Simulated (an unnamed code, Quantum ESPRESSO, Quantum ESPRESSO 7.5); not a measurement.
## honeycomb CdO, layer by layer

Wanted: polarisability and band edges of honeycomb CdO, layer by layer.

Calculated with Quantum ESPRESSO 7.5; plane-wave DFT, PBE, GBRV ultrasoft pseudopotentials (geometry by the unnamed code with PAW datasets; geometry under PBE and PBE-D3(BJ)).

## Step 1: Set-up

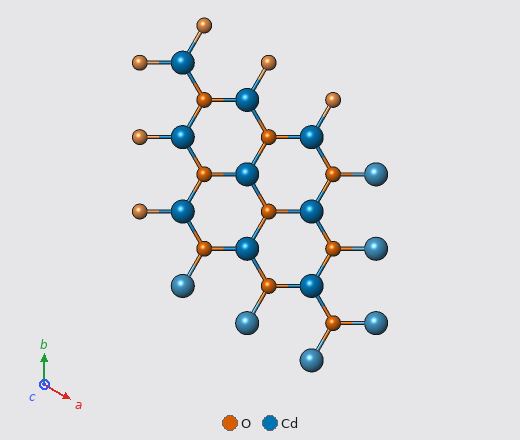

The starting structure, seen from above (oxygen orange, cadmium blue). 3×3×1 cells are drawn. Some periodic images of atoms are drawn too.

The cell holds 2 atoms: 1 O and 1 Cd. Its edges and angles: a = 3.680 Å, b = 3.680 Å, c = 17.000 Å, α = 90.0°, β = 90.0°, γ = 120.0°. It derives from CdO. Vacuum lies along c.

This sheet is a model structure: its symmetry is held, and its stability is not tested here.

## Step 2: Relaxation with the unnamed code, 1 layer

The geometry comes first, from a plane-wave PAW code, so that the later runs on this slab share one structure.

Input file input.yaml:

```yaml
crystal:
  lattice:
    - [3.68, 0.0, 0.0]
    - [-1.84, 3.1869734859, 0.0]
    - [0.0, 0.0, 17.0]
  atoms:
    - { symbol: O, position: [0.6666666667, 0.3333333333, 0.5] }
    - { symbol: Cd, position: [0.3333333333, 0.6666666667, 0.5] }
kpoints:
  mp_grid: { grid: [12, 12, 1] }
hamiltonian:
  xc: pbe
scf:
  occupations: { method: fermi_dirac, width: 0.05 }
  convergence: { dr2_threshold: 1.0e-08 }
efield:
  axis: 3
  dipole_correction: true
  ramp_position: 0.97
  ramp_width: 0.04
relax:
  f_tol: 0.01
  cell: { fix: [c, alpha, beta] }
output:
  write_potential: true
  write_density: true
  volumetric_format: npy
```

Command:

```bash
> dft run input.yaml --threads 4 --pin off --max-ram 8192MiB --backend cpu --events-out ev --progress --plain --runs-dir out
```

Numbers of over 12 decimals in the logs are rounded to 6 here.

What it wrote:

```text
Warning: relax.cell: scf.convergence.dr2_threshold = 1e-8 eV is looser than the 2e-10 eV advised for a relaxation that steers and ends on the stress (1e-10 eV for each atom of the cell: 2). What an SCF threshold leaves in a stress goes as its square root, and in the free energy as the threshold itself, and one threshold admits the most on a small cell: [figures from the program's tests cut] Set scf.convergence.dr2_threshold to 2e-10 eV or tighter. The threshold is an SCF's pass mark: one that does not reach it within its budget of iterations ends unconverged, or closes short of it on a stop that the run arms, and scf.convergence.dr2_threshold's page says what that costs each kind of run
Engine: dft, aarch64-unknown-linux-gnu
Pseudopotentials: kind: paw
Pseudopotential: O, paw, valence charge 6, recommended cutoff 420 eV (normal), O.paw
Pseudopotential: Cd, paw, valence charge 20, recommended cutoff 420 eV (normal), Cd.paw
Functional definition: PBE
  parameter kappa = 0.804
  parameter beta = 0.066725
  exchange = pbe_x(kappa = kappa, mu = beta*pi^2/3)
  correlation = pbe_c(beta = beta)
Crystal: 2 atoms, lattice volume = 199.377 Å³
Basis set: ecut = 420 eV, 3885 PW (Γ), exchange–correlation on 50×50×240 points (8 copies of the dense FFT grid, shifted against one another)
Bands: 17, of which v1, the nominal top of the filled ones, is band 13 counted from 1 (12 counted from 0)
Symmetry: 6 space group operations
k-points: 19 of 144 (time reversal used)
Non-local potential: O, projectors of the file, l = 0: 2, l = 1: 2, l = 2: 1
Non-local potential: Cd, projectors of the file, l = 0: 3, l = 1: 2, l = 2: 2, l = 3: 1
PAW form: soft (Blöchl's): semilocal exchange-correlation on the pseudo side does not see the compensation charge
PAW one-centre angular grid: O, 110 points (default); XC on 64 Gauss nodes
PAW one-centre angular grid: Cd, 590 points (default); XC on 64 Gauss nodes
Initial density: superposition of atomic densities (neutral atoms: chi_scale 0, normalization atom), corrected by the library's trained network
Initial wavefunctions: pseudopotential atomic-orbital guess
Functional: x = pbe(κ = 0.804, μ = 0.219515), c = pbe(β = 0.066725)
SCF iter   1: F=—  HF=-8820.901842 eV  |F-HF|=—  |Δ(HF+E_count)|=         —  Δρ=1.95e-3  dr2=4.31e-3  ethr=1.77e-3  p=0.000 e·Å  D=4.05e-5 V/Å  ΔV_dip=-0.00 eV  dr2_dipole=3.13e-9  V_vac-E_F(+/−)=4.44/4.44 eV  ⟨swp⟩=6.3  Hψ=1709  notcnv=0
efield: sawtooth ramp at fractional position 0.9700 (set: `efield.ramp_position`, or a place that a band, a saddle search or an elastic batch's reference lends), width 0.0400; the density the first Hamiltonian is built on has a dipole p = 0.000 e·Å; the dipole correction subtracts the counter field D = 4.05e-5 V/Å, which shifts the + side's vacuum level by -0.00 eV against the − side's; the planar-averaged density in the ramp window peaks in size at 5.4e-6 e/Å³
preconditioner: auto → none  [insulator: Δε(μ)=0.768 eV  Ē_g=11.701 eV  σ=0.050 eV  W_gap=1.00  n_scr=10 (ndim 8)  ℏωp=11.2 eV  f_vac=0.783  D(μ)=0.00/eV (n_scr^D=0)  ε∞_Penn≈1.9]
SCF iter   2: F=—  HF=-8820.901644 eV  |F-HF|=—  |Δ(HF+E_count)|=   1.98e-4  Δρ=9.87e-4  dr2=1.18e-3  ethr=1.66e-5  p=0.000 e·Å  D=2.83e-6 V/Å  ΔV_dip=-0.00 eV  dr2_dipole=5.00e-10  V_vac-E_F(+/−)=4.57/4.57 eV  ⟨swp⟩=2.1  Hψ=653  notcnv=0
SCF iter   3: F=—  HF=-8820.902066 eV  |F-HF|=—  |Δ(HF+E_count)|=   4.21e-4  Δρ=7.82e-4  dr2=1.16e-3  ethr=4.53e-6  p=0.000 e·Å  D=1.97e-5 V/Å  ΔV_dip=-0.00 eV  dr2_dipole=1.05e-9  V_vac-E_F(+/−)=4.59/4.59 eV  ⟨swp⟩=2.2  Hψ=598  notcnv=0
SCF iter   4: F=—  HF=-8820.902046 eV  |F-HF|=—  |Δ(HF+E_count)|=   1.94e-5  Δρ=8.24e-5  dr2=1.41e-5  ethr=4.48e-6  p=0.000 e·Å  D=8.25e-6 V/Å  ΔV_dip=-0.00 eV  dr2_dipole=1.61e-10  V_vac-E_F(+/−)=4.64/4.64 eV  ⟨swp⟩=2.2  Hψ=466  notcnv=0
SCF iter   5: F=—  HF=-8820.902080 eV  |F-HF|=—  |Δ(HF+E_count)|=   3.42e-5  Δρ=3.68e-5  dr2=1.90e-6  ethr=5.43e-8  p=-0.000 e·Å  D=-1.59e-5 V/Å  ΔV_dip=0.00 eV  dr2_dipole=1.86e-9  V_vac-E_F(+/−)=4.65/4.65 eV  ⟨swp⟩=2.1  Hψ=558  notcnv=0
SCF iter   6: F=—  HF=-8820.902119 eV  |F-HF|=—  |Δ(HF+E_count)|=   3.85e-5  Δρ=9.85e-6  dr2=1.39e-7  ethr=7.32e-9  p=0.000 e·Å  D=2.35e-5 V/Å  ΔV_dip=-0.00 eV  dr2_dipole=2.54e-9  V_vac-E_F(+/−)=4.65/4.65 eV  ⟨swp⟩=2.0  Hψ=386  notcnv=0
SCF iter   7: F=-8820.902119 eV  HF=-8820.902119 eV  |F-HF|=2.30e-9  |Δ(HF+E_count)|=   2.14e-8  Δρ=1.96e-6  dr2=5.74e-9  ethr=3.85e-11  p=-0.000 e·Å  D=-5.93e-6 V/Å  ΔV_dip=0.00 eV  dr2_dipole=3.45e-10  V_vac-E_F(+/−)=4.65/4.65 eV  ⟨swp⟩=6.0  Hψ=1941  notcnv=0
SCF 1 converged in 7 iterations: F = -8820.902119 eV  dr2 = 5.74e-9
  greatest PAW one-centre occupation: 1.000 electrons in one spin orbital (limit 2), on the Cd atom at site 1 (counted from 0), in its partial waves of l = 0
relax step   1: F+E_penalty+E_count = -8820.90211898 eV  Δ(F+E_penalty+E_count) = +0.000e0 eV  max|allowed force component| = 3.250e-5 eV/Å  Δτ_max = 0.0000 Å  P = -0.166 GPa  Ω = 199.377 Å³  fix = [c, alpha, beta]  reactions: c -0.000 GPa  (7 SCF iters, accepted)
Crystal: 2 atoms, lattice volume = 198.320 Å³
Basis set: ecut = 420 eV, 3849 PW (Γ), exchange–correlation on 50×50×240 points (8 copies of the dense FFT grid, shifted against one another)
Initial density: handed on by an earlier stage of this run
Initial wavefunctions: those handed on with the density
iter 1 solved again at ethr=2.02e-6 eV; its pass at ethr=3.10e-3 eV (dr2=5.26e-4 eV) is discarded
SCF iter   1: F=—  HF=-8820.903681 eV  |F-HF|=—  |Δ(HF+E_count)|=         —  Δρ=4.50e-4  dr2=4.33e-4  ethr=2.02e-6  p=-0.000 e·Å  D=-5.93e-6 V/Å  ΔV_dip=0.00 eV  dr2_dipole=6.41e-10  V_vac-E_F(+/−)=4.65/4.65 eV  ⟨swp⟩=2.2  Hψ=1845  notcnv=0
efield: sawtooth ramp at fractional position 0.9700 (set: `efield.ramp_position`, or a place that a band, a saddle search or an elastic batch's reference lends), width 0.0400; the density the first Hamiltonian is built on has a dipole p = -0.000 e·Å; the dipole correction subtracts the counter field D = -5.93e-6 V/Å, which shifts the + side's vacuum level by +0.00 eV against the − side's; the planar-averaged density in the ramp window peaks in size at 1.8e-6 e/Å³
preconditioner: auto → none  [insulator: Δε(μ)=0.823 eV  Ē_g=11.789 eV  σ=0.050 eV  W_gap=1.00  n_scr=10 (ndim 8)  ℏωp=11.2 eV  f_vac=0.780  D(μ)=0.00/eV (n_scr^D=0)  ε∞_Penn≈1.9]
[...]
efield: sawtooth ramp at fractional position 0.9700 (set: `efield.ramp_position`, or a place that a band, a saddle search or an elastic batch's reference lends), width 0.0400; the density the first Hamiltonian is built on has a dipole p = 0.000 e·Å; the dipole correction subtracts the counter field D = 7.52e-6 V/Å, which shifts the + side's vacuum level by -0.00 eV against the − side's; the planar-averaged density in the ramp window peaks in size at 1.8e-6 e/Å³
preconditioner: auto → none  [insulator: Δε(μ)=0.814 eV  Ē_g=11.791 eV  σ=0.050 eV  W_gap=1.00  n_scr=10 (ndim 8)  ℏωp=11.2 eV  f_vac=0.780  D(μ)=0.00/eV (n_scr^D=0)  ε∞_Penn≈1.9]
SCF iter   2: F=—  HF=-8820.903925 eV  |F-HF|=—  |Δ(HF+E_count)|=   3.53e-5  Δρ=2.28e-4  dr2=9.51e-5  ethr=3.07e-7  p=-0.000 e·Å  D=-2.05e-6 V/Å  ΔV_dip=0.00 eV  dr2_dipole=5.94e-11  V_vac-E_F(+/−)=4.61/4.61 eV  ⟨swp⟩=2.0  Hψ=494  notcnv=0
SCF iter   3: F=—  HF=-8820.903903 eV  |F-HF|=—  |Δ(HF+E_count)|=   2.24e-5  Δρ=1.89e-5  dr2=4.13e-7  ethr=3.07e-7  p=0.000 e·Å  D=4.75e-7 V/Å  ΔV_dip=-0.00 eV  dr2_dipole=1.69e-12  V_vac-E_F(+/−)=4.62/4.62 eV  ⟨swp⟩=2.0  Hψ=452  notcnv=0
SCF iter   4: F=—  HF=-8820.903924 eV  |F-HF|=—  |Δ(HF+E_count)|=   2.05e-5  Δρ=5.86e-6  dr2=5.11e-8  ethr=1.59e-9  p=0.000 e·Å  D=2.62e-6 V/Å  ΔV_dip=-0.00 eV  dr2_dipole=1.97e-11  V_vac-E_F(+/−)=4.62/4.62 eV  ⟨swp⟩=2.4  Hψ=565  notcnv=0
SCF iter   5: F=-8820.903924 eV  HF=-8820.903924 eV  |F-HF|=8.08e-10  |Δ(HF+E_count)|=   7.51e-9  Δρ=8.31e-7  dr2=9.64e-10  ethr=3.85e-11  p=-0.000 e·Å  D=-6.49e-8 V/Å  ΔV_dip=0.00 eV  dr2_dipole=4.47e-12  V_vac-E_F(+/−)=4.62/4.62 eV  ⟨swp⟩=7.8  Hψ=1750  notcnv=0
SCF 3 converged in 5 iterations: F = -8820.903924 eV  dr2 = 9.64e-10
relax step   3: F+E_penalty+E_count = -8820.90392356 eV  Δ(F+E_penalty+E_count) = -2.914e-4 eV  max|allowed force component| = 8.837e-6 eV/Å  Δτ_max = 0.0000 Å  P = +0.002 GPa  Ω = 197.872 Å³  energy of the carried Pulay correction = +6.332e-4 eV  fix = [c, alpha, beta]  reactions: c +0.003 GPa  (5 SCF iters, accepted)
Initial wavefunctions: pseudopotential atomic-orbital guess (no wavefunctions were taken with the density)
iter 1 solved again at ethr=2.62e-7 eV; its pass at ethr=3.10e-3 eV (dr2=6.81e-5 eV) is discarded
SCF iter   1: F=—  HF=-8820.903337 eV  |F-HF|=—  |Δ(HF+E_count)|=         —  Δρ=1.98e-5  dr2=1.35e-7  ethr=2.62e-7  p=-0.000 e·Å  D=-6.49e-8 V/Å  ΔV_dip=0.00 eV  dr2_dipole=4.71e-12  V_vac-E_F(+/−)=4.62/4.62 eV  ⟨swp⟩=3.1  Hψ=2602  notcnv=0
efield: sawtooth ramp at fractional position 0.9700 (set: `efield.ramp_position`, or a place that a band, a saddle search or an elastic batch's reference lends), width 0.0400; the density the first Hamiltonian is built on has a dipole p = -0.000 e·Å; the dipole correction subtracts the counter field D = -6.49e-8 V/Å, which shifts the + side's vacuum level by +0.00 eV against the − side's; the planar-averaged density in the ramp window peaks in size at 1.8e-6 e/Å³
preconditioner: auto → none  [insulator: Δε(μ)=0.807 eV  Ē_g=11.785 eV  σ=0.050 eV  W_gap=1.00  n_scr=10 (ndim 8)  ℏωp=11.2 eV  f_vac=0.780  D(μ)=0.00/eV (n_scr^D=0)  ε∞_Penn≈1.9]
SCF iter   2: F=—  HF=-8820.903388 eV  |F-HF|=—  |Δ(HF+E_count)|=   5.12e-5  Δρ=1.08e-5  dr2=1.14e-7  ethr=5.19e-10  p=0.000 e·Å  D=1.40e-6 V/Å  ΔV_dip=-0.00 eV  dr2_dipole=2.02e-12  V_vac-E_F(+/−)=4.62/4.62 eV  ⟨swp⟩=2.7  Hψ=606  notcnv=0
SCF iter   3: F=—  HF=-8820.903388 eV  |F-HF|=—  |Δ(HF+E_count)|=   2.76e-8  Δρ=7.28e-6  dr2=4.31e-8  ethr=4.38e-10  p=0.000 e·Å  D=6.21e-7 V/Å  ΔV_dip=-0.00 eV  dr2_dipole=2.64e-13  V_vac-E_F(+/−)=4.62/4.62 eV  ⟨swp⟩=2.0  Hψ=476  notcnv=0
SCF iter   4: F=-8820.903388 eV  HF=-8820.903388 eV  |F-HF|=1.46e-9  |Δ(HF+E_count)|=   1.21e-8  Δρ=1.41e-6  dr2=7.91e-10  ethr=3.85e-11  p=0.000 e·Å  D=6.47e-7 V/Å  ΔV_dip=-0.00 eV  dr2_dipole=2.13e-13  V_vac-E_F(+/−)=4.62/4.62 eV  ⟨swp⟩=6.7  Hψ=1997  notcnv=0
SCF 4 converged in 4 iterations: F = -8820.903388 eV  dr2 = 7.91e-10
relax step   4: F+E_penalty+E_count = -8820.90338786 eV  Δ(F+E_penalty+E_count) = +5.357e-4 eV  max|allowed force component| = 5.808e-6 eV/Å  Δτ_max = 0.0000 Å  P = -0.003 GPa  Ω = 197.872 Å³  fix = [c, alpha, beta]  reactions: c -0.000 GPa  stress off target by 4.26e-3 GPa on what of the cell is left free  SCF on the basis re-selected at this cell (its energy is not comparable with the rows above)  (4 SCF iters)
basis re-selected at this cell: Δ(F+E_penalty+E_count) = +5.357e-4 eV, ΔP = -0.005 GPa vs the last step (what re-selecting the basis moved, of the pressure what is left beyond the Pulay correction that the steps carried, after the strain that the cell walked since its last selection, with what the two solves' SCF thresholds leave and, on support functions, any second-order correction that the steps lacked; it is no m [...]
WARN: The output density's exchange-correlation potential varies sharply where the density is thin. Do not read a vacuum level from v_tot or v_xc, or from such a field of the output density. On a cell that repeats whose density bears no net charge and no dipole along the vacuum's axis use v_es (v_loc + v_h of the components); under efield.dipole_correction with no amplitude use v_es + v_field, which holds any externa [...]
SCF converged after 4 iterations
Free energy (F): -8820.903388 eV
Harris-Foulkes:  -8820.903388 eV  (|F-HF|=1.46e-9)
Internal energy: -8820.903381 eV  (E = F + TS)
E sigma→0 (E₀):  -8820.903384 eV
Entropy (-TS):   -0.000007 eV (-0.003 meV/atom)
Fermi energy:    -2.312482 eV
Dipole field:    D = 0.000001 V/Å  (p = 0.000001 e·Å, saw-weighted, corrected)
Work function:   Φ+ = 4.6152 eV   Φ− = 4.6152 eV
Levels:          The Fermi level and band energies are counted from a zero that moves with the ramp; work functions are not
--- Per-component energies (eV) ---
  E_band       = -751.494772
  E_kinetic    = 677.673472
  E_local      = -15778.236951  (includes V_loc(G=0)·N_el)
  E_nonlocal   = 82.948726
  E_hartree    = 7578.428368
  E_xc         = -249.034536
  E_vxc        = -313.680208  (∫ρ·V_xc dr)
  E_paw        = -4242.054150  (= ΣΔE_a)
  E_vpaw       = -577.057436  (= ΣTr[D̂ρ^β])
  E_aug_tail   = 0.002403  (compensation charges beyond the density's cutoff)
  E_efield     = 0.000000  (sawtooth field / dipole correction)
  E_vefield    = -0.000006  (∫n·V_field dr)
  E_ewald      = 3109.369288
  E_smearing   = -0.000007  (= −TS)
  E_closure    = -0.000000  (closes the sum)
  Σ components = -8820.903388   (vs F -8820.903388, Δ=0.00e0)
--- Forces (eV/Å), atoms counted from 1 ---
  atom   1  O      0.00000000     0.00000000    -0.00000622
  atom   2  Cd     0.00000000    -0.00000000     0.00000540
  max |Σ_I F_I| component: 8.21e-7 eV/Å
--- Stress (GPa, compression-positive) ---
       -0.004260       0.000000      -0.000000
        0.000000      -0.004260       0.000000
        0.000000       0.000000      -0.000043
  P = ⅓ Tr σ = -0.0029 GPa (-0.029 kbar)
--- Band table (eV; the first three rows and the last of 19) ---
  k-point 0: bands = [... 9 lower, -9.1559, -4.4913, -2.7417, -2.7417, -1.9345, 1.3472, 2.1379, 3.1206]
  k-point 1: bands = [... 9 lower, -9.1404, -4.4187, -3.1813, -2.8442, -1.5028, 1.4091, 2.2462, 3.2295]
  k-point 2: bands = [... 9 lower, -9.0994, -4.2205, -3.9037, -3.1241, -0.7929, 1.5912, 2.5689, 3.5540]
  k-point 18: bands = [... 9 lower, -8.5224, -5.9611, -5.5565, -3.2724, 3.0898, 3.3743, 4.8037, 5.5433]
--- Relaxed structure (3 steps of the walk, 3 accepted, 1 SCFs on fresh bases) ---
  F+E_penalty+E_count = -8820.90338786 eV   max|allowed force component| = 5.808e-6 eV/Å   (the final SCF, on the basis selected at the relaxed cell)
  cell:  # Å, volume = 197.8725 Å³
    - [3.666088, 0, 0]
    - [-1.833044, 3.174926, 0]
    - [0, 0, 17.0]
  atoms:
    - { symbol: O, position: [0.666667, 0.333333, 0.500000] }
    - { symbol: Cd, position: [0.333333, 0.666667, 0.500000] }
```

Run time: 3.9 s. Hardware: 4 threads of Arm Neoverse V2, shared host; peak memory 0.45 GiB; 14 s of CPU time.

Relaxation path:

```
step  energy less that of the first step (eV)  largest force component (eV/Å)  pressure (GPa)  volume (Å³)
   1                                   0.0000                          0.0000           -0.17       199.38
   2                                  -0.0015                          0.0000           -0.05       198.32
   3                                  -0.0018                          0.0000            0.00       197.87
  4*                                  -0.0013                          0.0000            0.00       197.87
```

Relaxation steps marked * repeat the geometry before them on a plane-wave basis chosen anew for their cell, so energy and pressure can jump there.

Forces are held to the 6 operations that the run works with; a distortion that breaks them can't arise in this run.

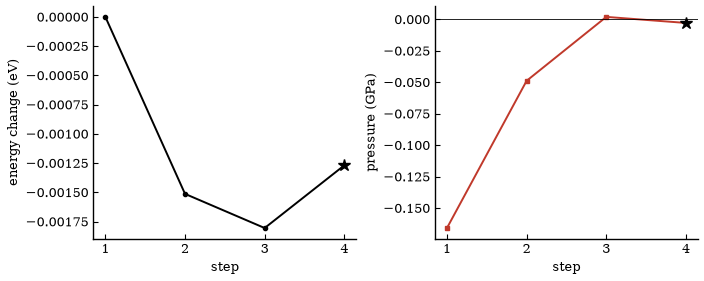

Energy and pressure along the relaxation. Stars mark steps on a basis chosen anew.

```
cell as run  before  after  change
      a (Å)   3.680  3.666  -0.4 %
      b (Å)   3.680  3.666  -0.4 %
```

Final coordinates:

```xyz
2
Lattice="3.6661 0.0000 0.0000 -1.8330 3.1749 0.0000 0.0000 0.0000 17.0000" Properties=species:S:1:pos:R:3
O     1.8330    1.0583    8.5000
Cd    0.0000    2.1166    8.5000
```

Numbers from this step:

| Property | Result |
| --- | --- |
| free energy | -8820.9034 eV |
| Fermi energy | -2.312 eV |
| gap by band count | 0.8071 eV |
| symmetry operations | 6 |
| dipole along the normal | 1.39e-6 e·Å |
| vacuum level at the upper face over a Fermi level inside the gap | 4.615 eV |
| vacuum level at the lower face over a Fermi level inside the gap | 4.615 eV |

[end of part 1 of 8]

[Logs are printed without paths, hosts, clocks, repeated set-up lines and the standing remarks that a program may print on its own settings, such as how far it seeks lower states.]

[Hosts, paths, dates, database ids (printed as entryN), source tags and the programs' standing remarks are cut or masked in the printed files.]

[Maps of the electrostatic potential energy from the unnamed code leave out the sawtooth potential of an applied field or a dipole correction, so their vacuum need not be flat; planar profiles and work functions include it.]
